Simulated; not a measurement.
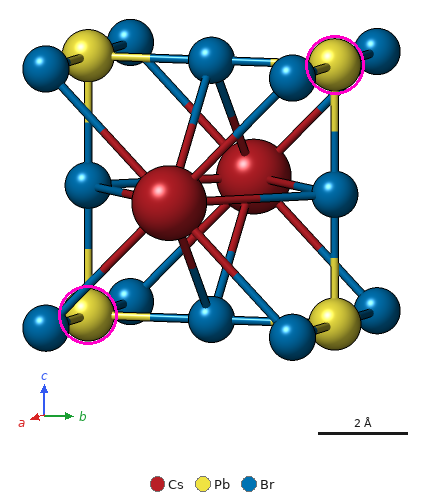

Perfect CsPbBr₃. The picture is a ball-and-stick view of the atoms within 6.4 Å of one point, seen slightly off an axis.

Level of theory: DFT, PBEsol, PAW, plane waves. (plane-wave cutoff 420 eV; k-point mesh 1 × 1 × 1; mesh shifted by (0.25, 0.25, 0.25); collinear spin) Fermi-Dirac smearing of 0.01 eV. The axes drawn are those of the host's conventional cell.

Two lead atoms are replaced by scandium, the two sites 8.3 Å apart at the ringed places, in charge state 0. The supercell has 40 sites, and the atoms are relaxed at the host's cell.

**How do the neighbours respond?**

One site: in the host the Pb atom has 6 Br at 2.94 Å; the Sc atom ends with 6 Br at 2.58 to 2.76 Å. The other site: in the host the Pb atom has 6 Br at 2.94 Å; the Sc atom ends with 6 Br at 2.59 to 2.78 Å. Of the host's atoms, a bromine atom moves furthest from its site, by 1.15 Å. The Sc atom itself moves about 0.15 Å from where it was put, the exact value depending on how a shift of the host is counted. The Sc atom itself moves about 0.14 Å from where it was put, the exact value depending on how a shift of the host is counted. The cell's net moment is 2.00 μB.

The relaxed defect, seen from the same direction:

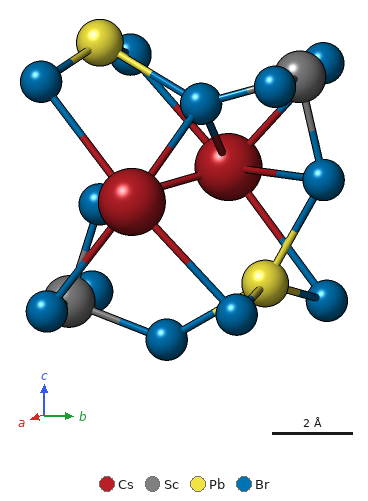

Timing: the PBEsol relaxation behind this (40 atoms in its input) took 61 s (wall time) on one NVIDIA GB300 GPU, with 8 threads of Arm Neoverse V2. Command: `dft run in.yaml --threads 8 --pin off --max-ram 118750MiB --runs-dir r --events-out ev --progress --plain --backend cuda --devices 0,`. The machine was shared, and the program was a development build.
